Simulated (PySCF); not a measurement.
**C₄H₆GeO: core binding energies at several levels of theory**

Aim: compute the core binding energies of C₄H₆GeO (`C=C1C=C1[O][GeH3]`) at several levels, and see how far they spread and what each costs.

Programs: PySCF 2.14.0, with density-fitted response routines of our own. Each step states its level of theory. These are calculated values for one molecule in the gas phase, unless marked as measured. Atoms count from 0, in the outputs and in this text.

## Step 1: The starting structure

12 atoms, charge 0, multiplicity 1; geometry from: GFN2-xTB. The atoms were then displaced at random by about 0.01 Å, so the start is not that level's minimum.

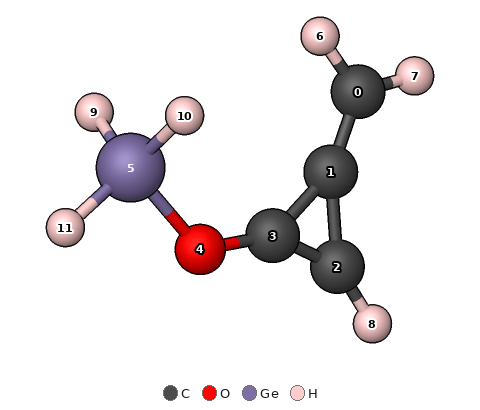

The starting geometry (carbon dark grey, oxygen red, germanium purple, hydrogen pink), atoms numbered.

## Step 2: Relaxing the molecule at PBE0-D3(BJ)/def2-SVP

The job: settings as JSON, then the geometry in Å.

```
{"job": {"xc": "PBE0", "basis": "def2-SVP", "d3": "d3bj", "grid": 1, "shake": 0.01, "kind": "geom"}, "charge": 0, "multiplicity": 1}
C      0.139540    -1.621310    -1.521590
C      0.369430    -1.285510    -0.278680
C      0.842740    -1.553690     1.060950
C      0.402990    -0.342220     0.814820
O      0.076580     0.853860     1.249560
Ge    -0.664600     2.178900     0.295860
H     -0.316900    -0.881950    -2.198430
H      0.357330    -2.564480    -1.929760
H      1.299830    -2.233300     1.770730
H     -2.006070     1.708100    -0.168850
H      0.245560     2.492640    -0.835050
H     -0.706740     3.220690     1.363800
```

Started as:

```console
$ OMP_NUM_THREADS=1 python probes_run.py task.json out
```

This one command runs all jobs of the session in turn.

Log:

```text
step   0  E = -2307.18936124  max force = 0.034765
step   1  E = -2307.19410115  max force = 0.019357
step   2  E = -2307.19589598  max force = 0.007201
step   3  E = -2307.19612017  max force = 0.003433
step   4  E = -2307.19617331  max force = 0.001856
step   5  E = -2307.19620205  max force = 0.001303
step   6  E = -2307.19621736  max force = 0.000585
step   7  E = -2307.19622306  max force = 0.000255
optimisation converged
```

It took 61 s on 1 thread of Arm Neoverse V2, shared host; peak memory 0.57 GiB.

Step by step:

```
step  energy from step 0 (eV)  largest force component (eV/Å)
   0                   0.0000                          1.7877
   1                  -0.1290                          0.9954
   2                  -0.1778                          0.3703
   3                  -0.1839                          0.1765
   4                  -0.1854                          0.0954
   5                  -0.1861                          0.0670
   6                  -0.1866                          0.0301
   7                  -0.1867                          0.0131
```

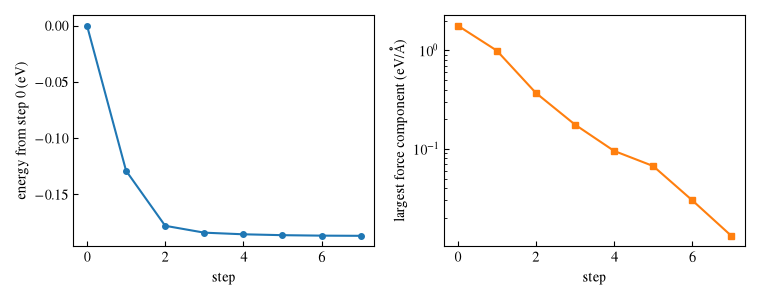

Energy and largest force along the relaxation.

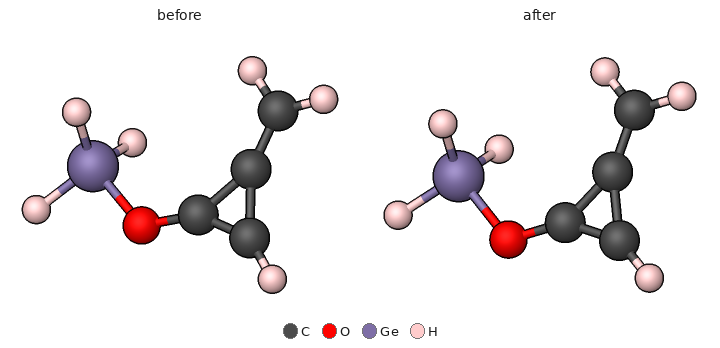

Before and after, at one scale.

Close pairs (by a distance rule), those that changed most:

```
   bond  before (Å)  after (Å)  change (Å)
Ge5–H10       1.485      1.533      +0.048
  C0–H7       1.051      1.091      +0.041
 O4–Ge5       1.793      1.831      +0.038
 Ge5–H9       1.496      1.533      +0.037
Ge5–H11       1.493      1.529      +0.037
  C0–C1       1.308      1.337      +0.029
  C2–C3       1.312      1.326      +0.014
  C1–C3       1.445      1.431      -0.013
```

The next job starts from the end point, and lists it.

```
                         at the end point                value
  point group (found at 0.08 Å tolerance)                   Cs
rotational constants (GHz, main isotopes)  5.351, 1.277, 1.045
                        dipole moment (D)                 2.57
```

## Step 3: X-ray photoelectron lines: SCAN, X2C

The job: settings as JSON, then the geometry in Å.

```
{"job": {"kind": "xps"}, "charge": 0, "multiplicity": 1}
C      0.199667    -1.620667    -1.316153
C      0.449341    -1.407941    -0.020198
C      0.900841    -1.840708     1.290144
C      0.480656    -0.589959     1.153764
O      0.253327     0.571445     1.708352
Ge    -0.423543     1.919453     0.670048
H     -0.199390    -0.823441    -1.946564
H      0.389713    -2.593166    -1.773632
H      1.295472    -2.644750     1.905517
H     -1.775455     1.438789     0.130072
H      0.595841     2.189619    -0.442728
H     -0.546733     3.070850     1.668820
```

With the program's defaults for keys left out, this is: delta-SCF UKS SCAN, pcX-2 on the ionised atom, pcseg-1 elsewhere, spin-free X2C.

Log:

```text
ground state, core basis on atom 0 (C), 158 functions
  cycle   1  E = -2324.96741658  |g| = 6.56e-01
  cycle   2  E = -2324.77803561  |g| = 1.14e+00
  cycle   3  E = -2325.04959302  |g| = 2.71e-01
  cycle   4  E = -2325.06626774  |g| = 6.88e-02
  cycle   5  E = -2325.06722040  |g| = 3.32e-02
  cycle   6  E = -2325.06749127  |g| = 8.73e-03
  cycle   7  E = -2325.06750526  |g| = 4.17e-03
  cycle   8  E = -2325.06750885  |g| = 9.46e-04
  cycle   9  E = -2325.06750973  |g| = 4.43e-04
  E(ground) = -2325.20992366 Eh
hole in C 1s of atom 0
  cycle   1  E = -2313.86259895  |g| = 1.51e+00
  cycle   2  E = -2312.97378926  |g| = 1.92e+00
  cycle   3  E = -2314.30770363  |g| = 5.19e-01
  cycle   4  E = -2314.37748260  |g| = 3.73e-01
  cycle   5  E = -2314.44425672  |g| = 9.65e-02
  cycle   6  E = -2314.44682618  |g| = 5.25e-02
  cycle   7  E = -2314.44796800  |g| = 1.48e-02
  cycle   8  E = -2314.44806519  |g| = 6.51e-03
  cycle   9  E = -2314.44809261  |g| = 2.27e-03
  cycle  10  E = -2314.44809550  |g| = 1.51e-03
  cycle  11  E = -2314.44809866  |g| = 7.59e-04
  cycle  12  E = -2314.44810033  |g| = 4.30e-04
  E(ion) = -2314.59064258 Eh   <S^2> = 0.7731   hole on atom = 1.000   binding energy = 288.965 eV
ground state, core basis on atom 1 (C), 158 functions
  cycle   1  E = -2325.06974511  |g| = 6.15e-02
  cycle   2  E = -2325.06931638  |g| = 4.66e-02
  cycle   3  E = -2325.06942005  |g| = 4.20e-02
  cycle   4  E = -2325.06990636  |g| = 9.77e-03
  cycle   5  E = -2325.06993172  |g| = 2.92e-03
  cycle   6  E = -2325.06993610  |g| = 3.10e-04
  E(ground) = -2325.21278138 Eh
hole in C 1s of atom 1
  cycle   1  E = -2313.80154764  |g| = 1.52e+00
  cycle   2  E = -2312.64816689  |g| = 2.15e+00
  cycle   3  E = -2314.23241067  |g| = 5.92e-01
  cycle   4  E = -2314.25019635  |g| = 5.38e-01
  cycle   5  E = -2314.37344191  |g| = 1.45e-01
  cycle   6  E = -2314.38292167  |g| = 6.49e-02
  cycle   7  E = -2314.38516851  |g| = 1.97e-02
  cycle   8  E = -2314.38553225  |g| = 1.47e-02
  cycle   9  E = -2314.38576658  |g| = 1.02e-02
  cycle  10  E = -2314.38596637  |g| = 5.93e-03
  cycle  11  E = -2314.38607721  |g| = 2.97e-03
  cycle  12  E = -2314.38610538  |g| = 1.53e-03
  cycle  13  E = -2314.38611366  |g| = 1.06e-03
  cycle  14  E = -2314.38611734  |g| = 7.59e-04
  cycle  15  E = -2314.38612181  |g| = 3.74e-04
  E(ion) = -2314.52841210 Eh   <S^2> = 0.8681   hole on atom = 1.000   binding energy = 290.736 eV
ground state, core basis on atom 2 (C), 158 functions
  cycle   1  E = -2325.06842765  |g| = 5.91e-02
  cycle   2  E = -2325.06816655  |g| = 3.76e-02
  cycle   3  E = -2325.06810161  |g| = 4.05e-02
  cycle   4  E = -2325.06850595  |g| = 9.14e-03
  cycle   5  E = -2325.06852453  |g| = 1.11e-03
  cycle   6  E = -2325.06852655  |g| = 3.51e-04
  E(ground) = -2325.21209559 Eh
hole in C 1s of atom 2
  cycle   1  E = -2313.80475249  |g| = 1.52e+00
  cycle   2  E = -2312.43053391  |g| = 2.18e+00
  cycle   3  E = -2314.15683704  |g| = 6.96e-01
  cycle   4  E = -2314.27545629  |g| = 5.13e-01
  cycle   5  E = -2314.38938486  |g| = 1.55e-01
  cycle   6  E = -2314.39897133  |g| = 5.20e-02
  cycle   7  E = -2314.40014162  |g| = 2.53e-02
  cycle   8  E = -2314.40051789  |g| = 8.29e-03
  cycle   9  E = -2314.40062801  |g| = 4.76e-03
  cycle  10  E = -2314.40073088  |g| = 3.51e-03
  cycle  11  E = -2314.40080532  |g| = 2.32e-03
  cycle  12  E = -2314.40083432  |g| = 1.30e-03
  cycle  13  E = -2314.40084057  |g| = 9.73e-04
  cycle  14  E = -2314.40084070  |g| = 3.00e-04
  E(ion) = -2314.54410465 Eh   <S^2> = 0.8318   hole on atom = 1.000   binding energy = 290.291 eV
ground state, core basis on atom 3 (C), 158 functions
  cycle   1  E = -2325.07125415  |g| = 5.98e-02
  cycle   2  E = -2325.07079016  |g| = 4.70e-02
  cycle   3  E = -2325.07067209  |g| = 5.24e-02
  cycle   4  E = -2325.07136956  |g| = 6.12e-03
  cycle   5  E = -2325.07138022  |g| = 1.44e-03
  cycle   6  E = -2325.07137983  |g| = 3.05e-04
  E(ground) = -2325.21483617 Eh
hole in C 1s of atom 3
  cycle   1  E = -2313.73644801  |g| = 1.52e+00
  cycle   2  E = -2311.90794043  |g| = 2.41e+00
  cycle   3  E = -2314.06582273  |g| = 6.81e-01
  cycle   4  E = -2314.12808973  |g| = 5.94e-01
  cycle   5  E = -2314.29339469  |g| = 2.44e-01
  cycle   6  E = -2314.31243751  |g| = 1.17e-01
  cycle   7  E = -2314.31944136  |g| = 4.09e-02
  cycle   8  E = -2314.32059059  |g| = 1.60e-02
  cycle   9  E = -2314.32095482  |g| = 1.14e-02
  cycle  10  E = -2314.32133231  |g| = 9.86e-03
  cycle  11  E = -2314.32155924  |g| = 4.95e-03
  cycle  12  E = -2314.32164759  |g| = 2.72e-03
  cycle  13  E = -2314.32167798  |g| = 1.60e-03
  cycle  14  E = -2314.32168423  |g| = 9.34e-04
  cycle  15  E = -2314.32168745  |g| = 9.93e-04
  cycle  16  E = -2314.32168960  |g| = 3.99e-04
  E(ion) = -2314.46418770 Eh   <S^2> = 0.9743   hole on atom = 1.000   binding energy = 292.540 eV
ground state, core basis on atom 4 (O), 158 functions
  cycle   1  E = -2325.09709420  |g| = 1.09e-01
  cycle   2  E = -2325.09311778  |g| = 1.51e-01
  cycle   3  E = -2325.09697061  |g| = 6.39e-02
  cycle   4  E = -2325.09779376  |g| = 1.32e-02
  cycle   5  E = -2325.09784483  |g| = 2.49e-03
  cycle   6  E = -2325.09784441  |g| = 5.86e-04
  cycle   7  E = -2325.09784339  |g| = 2.94e-04
  E(ground) = -2325.23793566 Eh
hole in O 1s of atom 4
  cycle   1  E = -2304.44574900  |g| = 2.23e+00
  cycle   2  E = -2301.61860756  |g| = 2.96e+00
  cycle   3  E = -2304.58766976  |g| = 1.08e+00
  cycle   4  E = -2305.14715856  |g| = 5.48e-01
  cycle   5  E = -2305.25836239  |g| = 2.70e-01
  cycle   6  E = -2305.29082345  |g| = 9.15e-02
  cycle   7  E = -2305.29509312  |g| = 2.57e-02
  cycle   8  E = -2305.29541872  |g| = 5.68e-03
  cycle   9  E = -2305.29543295  |g| = 5.45e-03
  cycle  10  E = -2305.29545671  |g| = 2.19e-03
  cycle  11  E = -2305.29547155  |g| = 1.87e-03
  cycle  12  E = -2305.29549508  |g| = 1.65e-03
  cycle  13  E = -2305.29553190  |g| = 1.20e-03
  cycle  14  E = -2305.29554206  |g| = 7.04e-04
  cycle  15  E = -2305.29554317  |g| = 4.50e-04
  E(ion) = -2305.43668805 Eh   <S^2> = 0.7764   hole on atom = 1.000   binding energy = 538.819 eV
```

Run time: 49 s. Hardware: 1 thread of Arm Neoverse V2, shared host; peak memory 0.54 GiB.

Binding energies by hole, beside the orbital energy of the ground state; the difference holds orbital relaxation and, for a density functional, its self-interaction error:

```
     hole  stands for                                    environment          ΔSCF (eV)  −ε (eV)   ⟨S²⟩
C1s on C0          C0                           terminal =CH2 carbon             288.97    272.5  0.773
C1s on C1          C1                fully substituted alkene carbon  290.74 (doubtful)    274.3  0.868
C1s on C2          C2  β carbon of an enol-ether or enamine type C=C             290.29    274.1  0.832
C1s on C3          C3                   alkene carbon bearing oxygen  292.54 (doubtful)    276.1  0.974
O1s on O4          O4                         oxygen bonded to C, Ge             538.82    518.0  0.776
```

Doubtful: the ion did not converge, its hole moved, or its ⟨S²⟩ is well above 0.75.

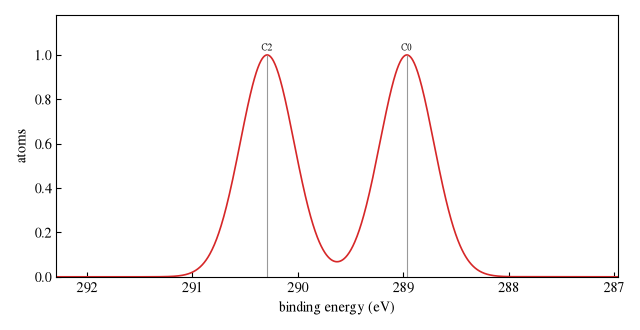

The C1s photoelectron lines, weighted by the number of atoms. Only 2 of the 4 C atoms are covered by sound results. Lines are broadened to a width of 0.60 eV (Gaussian).

## Step 4: X-ray photoelectron lines: B3LYP, X2C

Same as in step 3 but for these lines:

```diff
@@ -1,2 +1,2 @@
-{"job": {"kind": "xps"}, "charge": 0, "multiplicity": 1}
+{"job": {"kind": "xps", "xc": "B3LYP"}, "charge": 0, "multiplicity": 1}
 C      0.199667    -1.620667    -1.316153
```

With the program's defaults for keys left out, this is: delta-SCF UKS B3LYP, pcX-2 on the ionised atom, pcseg-1 elsewhere, spin-free X2C.

Log:

```text
ground state, core basis on atom 0 (C), 158 functions
  cycle   1  E = -2325.17176051  |g| = 6.67e-01
  cycle   2  E = -2325.00607754  |g| = 1.12e+00
  cycle   3  E = -2325.26128297  |g| = 1.97e-01
  cycle   4  E = -2325.26985439  |g| = 5.76e-02
  cycle   5  E = -2325.27054229  |g| = 2.36e-02
  cycle   6  E = -2325.27067483  |g| = 4.20e-03
  cycle   7  E = -2325.27067897  |g| = 1.73e-03
  cycle   8  E = -2325.27068165  |g| = 2.04e-04
  E(ground) = -2325.27449720 Eh
hole in C 1s of atom 0
  cycle   1  E = -2314.06974642  |g| = 1.52e+00
  cycle   2  E = -2313.36951160  |g| = 1.84e+00
  cycle   3  E = -2314.56312912  |g| = 4.10e-01
  cycle   4  E = -2314.60683362  |g| = 2.86e-01
  cycle   5  E = -2314.64576389  |g| = 5.76e-02
  cycle   6  E = -2314.64684766  |g| = 2.57e-02
  cycle   7  E = -2314.64711871  |g| = 7.79e-03
  cycle   8  E = -2314.64714447  |g| = 2.02e-03
  cycle   9  E = -2314.64714842  |g| = 9.69e-04
  cycle  10  E = -2314.64714847  |g| = 4.71e-04
  E(ion) = -2314.65092959 Eh   <S^2> = 0.7619   hole on atom = 1.000   binding energy = 289.082 eV
ground state, core basis on atom 1 (C), 158 functions
  cycle   1  E = -2325.27239093  |g| = 4.57e-02
  cycle   2  E = -2325.27224389  |g| = 3.31e-02
  cycle   3  E = -2325.27240420  |g| = 2.11e-02
  cycle   4  E = -2325.27250585  |g| = 5.33e-03
  cycle   5  E = -2325.27251194  |g| = 8.89e-04
  cycle   6  E = -2325.27251260  |g| = 2.04e-04
  E(ground) = -2325.27635038 Eh
hole in C 1s of atom 1
  cycle   1  E = -2314.00860803  |g| = 1.52e+00
  cycle   2  E = -2313.08494364  |g| = 2.05e+00
  cycle   3  E = -2314.49212143  |g| = 4.64e-01
  cycle   4  E = -2314.51967900  |g| = 3.81e-01
  cycle   5  E = -2314.57881289  |g| = 8.37e-02
  cycle   6  E = -2314.58183019  |g| = 2.91e-02
  cycle   7  E = -2314.58226220  |g| = 7.59e-03
  cycle   8  E = -2314.58231854  |g| = 3.31e-03
  cycle   9  E = -2314.58235461  |g| = 2.11e-03
  cycle  10  E = -2314.58237406  |g| = 2.28e-03
  cycle  11  E = -2314.58238404  |g| = 5.59e-04
  cycle  12  E = -2314.58238622  |g| = 2.31e-04
  E(ion) = -2314.58619497 Eh   <S^2> = 0.7819   hole on atom = 1.000   binding energy = 290.894 eV
ground state, core basis on atom 2 (C), 158 functions
  cycle   1  E = -2325.27110945  |g| = 4.45e-02
  cycle   2  E = -2325.27098293  |g| = 2.92e-02
  cycle   3  E = -2325.27102462  |g| = 2.59e-02
  cycle   4  E = -2325.27117967  |g| = 5.88e-03
  cycle   5  E = -2325.27118542  |g| = 7.80e-04
  cycle   6  E = -2325.27118784  |g| = 1.42e-04
  E(ground) = -2325.27542322 Eh
hole in C 1s of atom 2
  cycle   1  E = -2314.00997002  |g| = 1.52e+00
  cycle   2  E = -2312.89204379  |g| = 2.09e+00
  cycle   3  E = -2314.44579981  |g| = 5.64e-01
  cycle   4  E = -2314.52126682  |g| = 4.14e-01
  cycle   5  E = -2314.59267921  |g| = 1.04e-01
  cycle   6  E = -2314.59702617  |g| = 2.70e-02
  cycle   7  E = -2314.59734547  |g| = 1.13e-02
  cycle   8  E = -2314.59741681  |g| = 3.49e-03
  cycle   9  E = -2314.59743640  |g| = 1.41e-03
  cycle  10  E = -2314.59744642  |g| = 9.03e-04
  cycle  11  E = -2314.59744812  |g| = 4.00e-04
  E(ion) = -2314.60165503 Eh   <S^2> = 0.7757   hole on atom = 1.000   binding energy = 290.448 eV
ground state, core basis on atom 3 (C), 158 functions
  cycle   1  E = -2325.27418383  |g| = 4.78e-02
  cycle   2  E = -2325.27392528  |g| = 4.19e-02
  cycle   3  E = -2325.27421179  |g| = 2.19e-02
  cycle   4  E = -2325.27431932  |g| = 6.85e-03
  cycle   5  E = -2325.27432822  |g| = 6.96e-04
  cycle   6  E = -2325.27432682  |g| = 1.90e-04
  E(ground) = -2325.27841875 Eh
hole in C 1s of atom 3
  cycle   1  E = -2313.94480841  |g| = 1.53e+00
  cycle   2  E = -2312.50066505  |g| = 2.27e+00
  cycle   3  E = -2314.34926927  |g| = 5.70e-01
  cycle   4  E = -2314.42191609  |g| = 4.38e-01
  cycle   5  E = -2314.50848783  |g| = 1.54e-01
  cycle   6  E = -2314.51660288  |g| = 5.46e-02
  cycle   7  E = -2314.51797188  |g| = 1.83e-02
  cycle   8  E = -2314.51820478  |g| = 5.97e-03
  cycle   9  E = -2314.51828227  |g| = 3.59e-03
  cycle  10  E = -2314.51834070  |g| = 3.06e-03
  cycle  11  E = -2314.51838658  |g| = 9.23e-04
  cycle  12  E = -2314.51838841  |g| = 4.27e-04
  E(ion) = -2314.52251547 Eh   <S^2> = 0.8163   hole on atom = 1.000   binding energy = 292.683 eV
ground state, core basis on atom 4 (O), 158 functions
  cycle   1  E = -2325.29917287  |g| = 7.53e-02
  cycle   2  E = -2325.29826568  |g| = 8.25e-02
  cycle   3  E = -2325.29920817  |g| = 3.88e-02
  cycle   4  E = -2325.29947761  |g| = 8.82e-03
  cycle   5  E = -2325.29949219  |g| = 1.37e-03
  cycle   6  E = -2325.29949155  |g| = 2.59e-04
  E(ground) = -2325.30326118 Eh
hole in O 1s of atom 4
  cycle   1  E = -2304.66336984  |g| = 2.25e+00
  cycle   2  E = -2302.31773730  |g| = 2.83e+00
  cycle   3  E = -2304.95081525  |g| = 9.82e-01
  cycle   4  E = -2305.41258668  |g| = 4.50e-01
  cycle   5  E = -2305.49067407  |g| = 1.88e-01
  cycle   6  E = -2305.50533622  |g| = 6.40e-02
  cycle   7  E = -2305.50734028  |g| = 1.40e-02
  cycle   8  E = -2305.50742803  |g| = 3.33e-03
  cycle   9  E = -2305.50743279  |g| = 2.05e-03
  cycle  10  E = -2305.50743587  |g| = 5.01e-04
  cycle  11  E = -2305.50743540  |g| = 1.88e-04
  E(ion) = -2305.51108321 Eh   <S^2> = 0.7579   hole on atom = 1.000   binding energy = 538.573 eV
```

Wall time 59 s (1 thread of Arm Neoverse V2, shared host); peak memory 0.64 GiB.

The holes in one table. −ε is the ground-state orbital energy:

```
     hole  stands for                                    environment  ΔSCF (eV)  −ε (eV)   ⟨S²⟩
C1s on C0          C0                           terminal =CH2 carbon     289.08    275.9  0.762
C1s on C1          C1                fully substituted alkene carbon     290.89    277.6  0.782
C1s on C2          C2  β carbon of an enol-ether or enamine type C=C     290.45    277.5  0.776
C1s on C3          C3                   alkene carbon bearing oxygen     292.68    279.4  0.816
O1s on O4          O4                         oxygen bonded to C, Ge     538.57    522.1  0.758
```

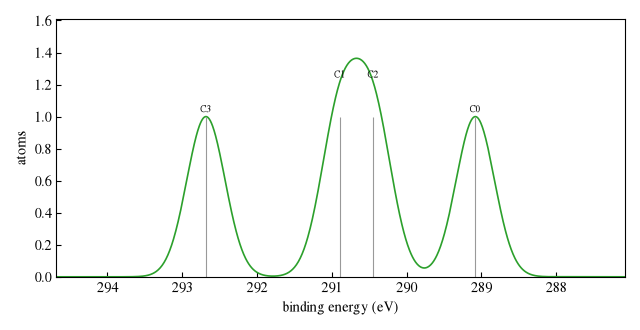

The C1s photoelectron lines, weighted by the number of atoms. Lines are broadened to a width of 0.60 eV (Gaussian).

(Part 1 of 4 ends here.)
